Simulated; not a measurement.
# C₅H₅ClF₆OsP₂ (OsCpCl(PF3)2): what the fields show

```yaml
atoms:
  - { symbol: Os, position_ang: [0.2879, 0.0351, -0.2593] }
  - { symbol: C, position_ang: [0.9622, -1.1433, 1.5602] }
  - { symbol: C, position_ang: [-0.4570, -0.8341, 1.6298] }
  - { symbol: C, position_ang: [-0.5984, 0.5968, 1.6838] }
  - { symbol: C, position_ang: [0.7335, 1.1798, 1.6498] }
  - { symbol: C, position_ang: [1.6707, 0.1008, 1.5619] }
  - { symbol: H, position_ang: [1.4079, -2.1432, 1.5183] }
  - { symbol: H, position_ang: [-1.2718, -1.5655, 1.6888] }
  - { symbol: H, position_ang: [-1.5426, 1.1456, 1.7859] }
  - { symbol: H, position_ang: [0.9790, 2.2473, 1.6829] }
  - { symbol: H, position_ang: [2.7543, 0.2127, 1.4326] }
  - { symbol: Cl, position_ang: [2.2375, 0.3281, -1.6711] }
  - { symbol: P, position_ang: [-0.7353, 1.5701, -1.4631] }
  - { symbol: F, position_ang: [-0.1711, 3.0729, -1.4431] }
  - { symbol: F, position_ang: [-2.2565, 1.9322, -1.0787] }
  - { symbol: F, position_ang: [-0.9350, 1.4127, -3.0450] }
  - { symbol: P, position_ang: [-0.5206, -1.5773, -1.5162] }
  - { symbol: F, position_ang: [0.1311, -2.0731, -2.8923] }
  - { symbol: F, position_ang: [-2.0414, -1.4867, -2.0380] }
  - { symbol: F, position_ang: [-0.6345, -3.0110, -0.7873] }
```

Geometry: PBE-D4/def2-SVP; core potentials replace the inner electrons of Os.

Computed with an electronic-structure code, RKS PBE0-D4/def2-TZVP.

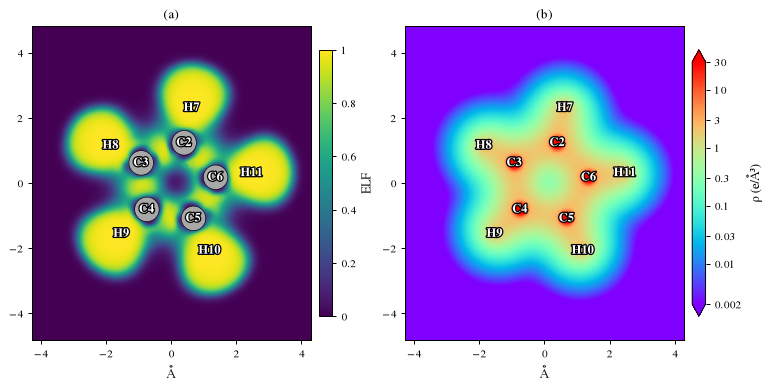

Figure 1. (a) ELF; (b) electron density on the plane of atoms C6, C2 and H7. Grey discs cover the atomic cores in the ELF map.

### What does the map show?

The section cuts through C and H sites. C–C (1.43 Å): ρ at the midpoint is about 2 e/Å³; the ELF peaks at about 0.95 between the atoms (localised, covalent bonding). C–H (1.10 Å): the density is about 2 e/Å³ at the midpoint; the ELF climbs to about 1 towards the hydrogen, as it does in any bond to H (a covalent bond by its length).

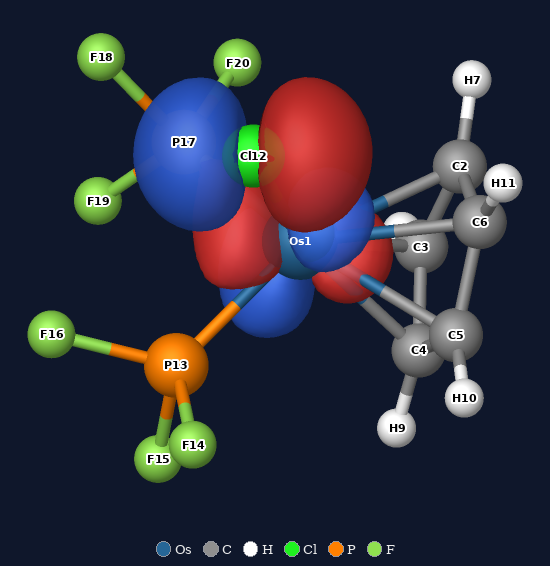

Figure 2. The HOMO−1 at ±0.15 Å⁻³ᐟ² (red and blue are the two phases), seen at a tilt.

### Describe this orbital and give its energy.

It lies mainly on Cl12 (about 55 %) and Os1 (about 30 %). Its energy is −6.98 eV.

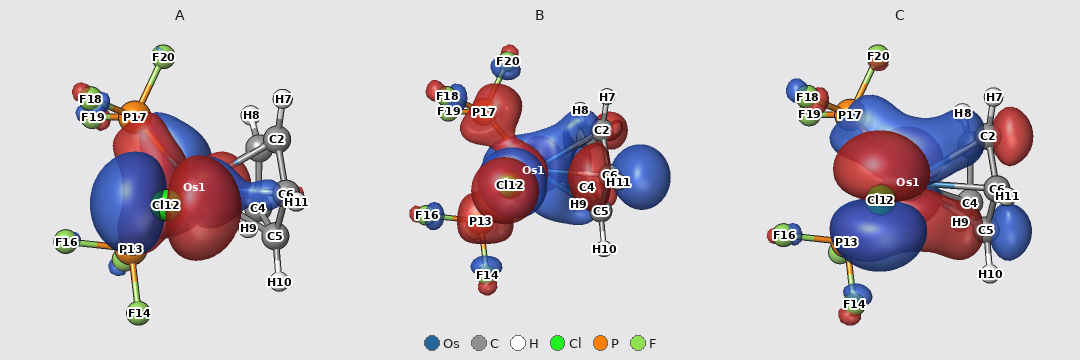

Figure 3. Three frontier orbitals at ±0.08 Å⁻³ᐟ² (red and blue are the two phases), in no order.

### Order the three orbitals by energy and name them.

A is the HOMO−1 (−6.98 eV). Its weight (Hirshfeld) is mainly on Cl12 (about 55 %) and Os1 (about 30 %). C is the HOMO (−6.65 eV). By Hirshfeld shares it lies mainly on Cl12 (about 45 %) and Os1 (about 30 %). B is the LUMO (−1.58 eV). It lies mainly on Os1 (about 35 %), Cl12 (about 20 %) and C6 (about 15 %).

### What is the HOMO–LUMO gap?

5.07 eV between the orbital energies.

The PBE0-D4/def2-TZVP single point behind this (20 atoms in its input) took 63 s on 6 threads of Intel Xeon at 2.5 GHz. Launch command: `dft run in.yaml --threads 6 --pin off --events-out ev --progress --plain --max-ram 7833MiB`. The host was shared, and the program was a development build.
